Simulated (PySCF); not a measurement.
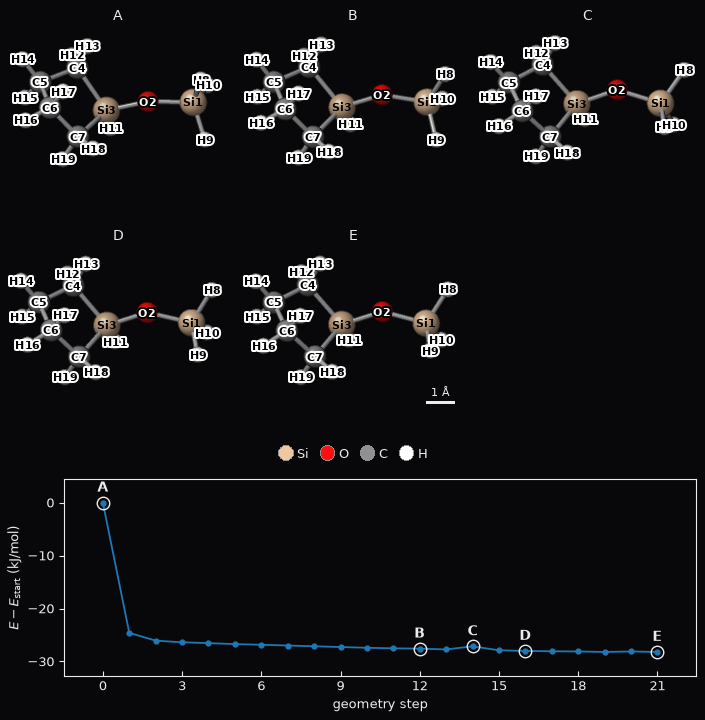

Frames of a relaxation of C$_{4}$H$_{12}$OSi$_{2}$, marked on the history of the run. A ball-and-stick model, seen at a tilt.

The start comes from GFN2-xTB. Its atoms were then displaced at random by about 0.01 Å.

The calculation used PySCF, PBE0-D3(BJ)/def2-SVP geometry optimisation, gas phase. 

Question: What happens along the run?

Answer: Over 21 geometry steps the energy falls by 28.2 kJ/mol. The largest move after the best rigid fit is that of H10, 1.26 Å. Largest moves by element: H 1.26 Å, O 0.36 Å, Si 0.22 Å, C 0.19 Å. Among the contacts that change: Si1–H9 1.423 → 1.495 Å, Si3–H11 1.450 → 1.497 Å, O2–Si3 1.637 → 1.668 Å, Si1–H10 1.465 → 1.496 Å. Among the angles between lasting bonds that change: Si1–O2–Si3 160.9° → 145.2°, Si3–C4–H13 114.9° → 107.1°, O2–Si1–H10 105.9° → 110.5°. Among other motions, torsion angles change about O2–Si3 by about 30°, Si1–O2 by about 25°. From step 0 to 12: H10 moves most (0.50 Å), energy −27.6 kJ/mol. From step 12 to 14: H10 moves most (0.97 Å), energy +0.43 kJ/mol. From step 14 to 16: H10 moves most (0.47 Å), energy −0.87 kJ/mol. From step 16 to 21: H10 moves most (0.28 Å), energy −0.18 kJ/mol.

| step | E − E(0), kJ/mol |
| --- | --- |
| 0 | 0.00 |
| 1 | -24.60 |
| 2 | -26.07 |
| 3 | -26.38 |
| 4 | -26.54 |
| 5 | -26.72 |
| 6 | -26.85 |
| 7 | -26.99 |
| 8 | -27.13 |
| 9 | -27.27 |
| 10 | -27.42 |
| 11 | -27.52 |
| 12 | -27.58 |
| 13 | -27.73 |
| 14 | -27.14 |
| 15 | -27.89 |
| 16 | -28.02 |
| 17 | -28.07 |
| 18 | -28.12 |
| 19 | -28.20 |
| 20 | -28.11 |
| 21 | -28.20 |

Cost: the PBE0-D3(BJ)/def2-SVP geometry optimisation behind this (19 atoms in its input) took 7.2 min (wall time) on one thread of Arm Neoverse N1, with a peak memory of 0.69 GiB. The host was shared with other jobs, which can slow a run.
